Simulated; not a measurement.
# Structure of LuSb

LuSb (space group Pm3̄m, No. 221); a = 3.639 Å. The picture shows the structure after relaxing cell and atoms with LDA.

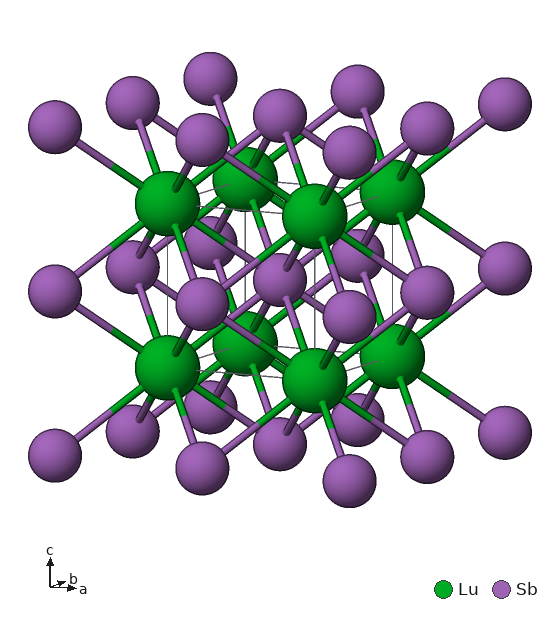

Atoms beyond the cell are drawn where they complete the neighbours of those inside.

## Exercises

1. By how many Sb atoms is Lu surrounded, and in which shape?
2. And seen from Sb: to which atoms is it bound?
3. Which formula do these two numbers give?

## Answers

1. Eight Sb, at the corners of a regular cube, 3.15 Å away.
2. To eight Lu.
3. Each Lu has 8 bonds to Sb and each Sb has 8 to Lu, so there is 8/8 = 1 Sb for each Lu: LuSb.

This arrangement was built for the calculation; it isn't taken from a measured crystal.

Cost of the run (cell relaxation, LDA, LuSb, 2 atoms, k-mesh 12×12×12, cutoff 420 eV): 28 s of wall time on 2 threads of Arm Neoverse V1, shared host.
